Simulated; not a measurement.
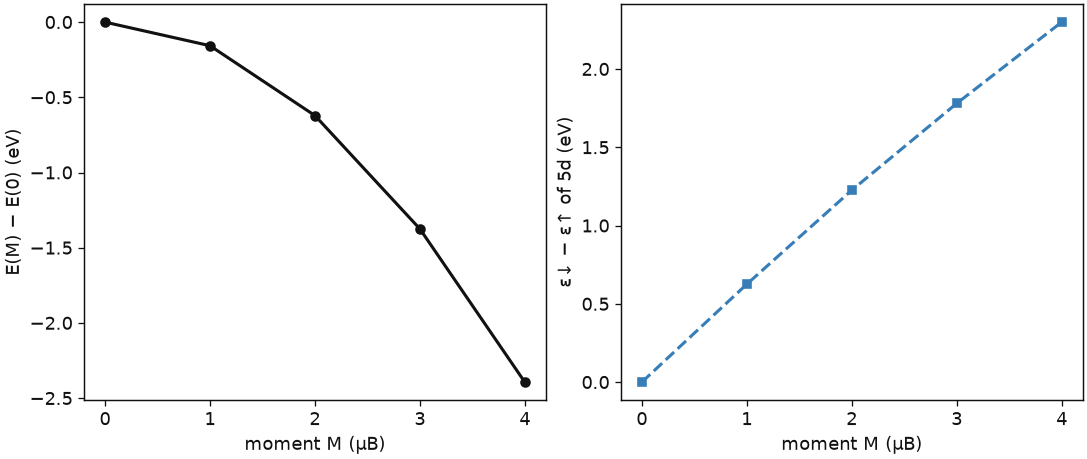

For W²⁺ in [Xe] 4f14 5d4, the spin moment of the 5d shell is fixed at a series of values. All numbers are computed, not measured: scalar-relativistic Kohn-Sham, BLYP, spin-polarised, spherical densities, finite nucleus (the in-house radial solver). The plot shows the energy and the exchange splitting.

Question: What is the spin-polarisation energy, and which exchange integral follows?

Answer: The energy falls with the moment, to −2.39 eV at M = 4 μB, the largest moment run, in line with Hund's first rule (at fractional spins the functional's fractional-spin error adds to the fall). A fit E = −I M²/4 gives an exchange integral I of about 0.60 eV, and the exchange splitting grows nearly in proportion to M, to 2.30 eV (0.57 eV per μB).

Run times: 5 timed runs behind this took 0.21 to 0.24 s of wall time each (median 0.24 s), on one thread (processor not recorded).
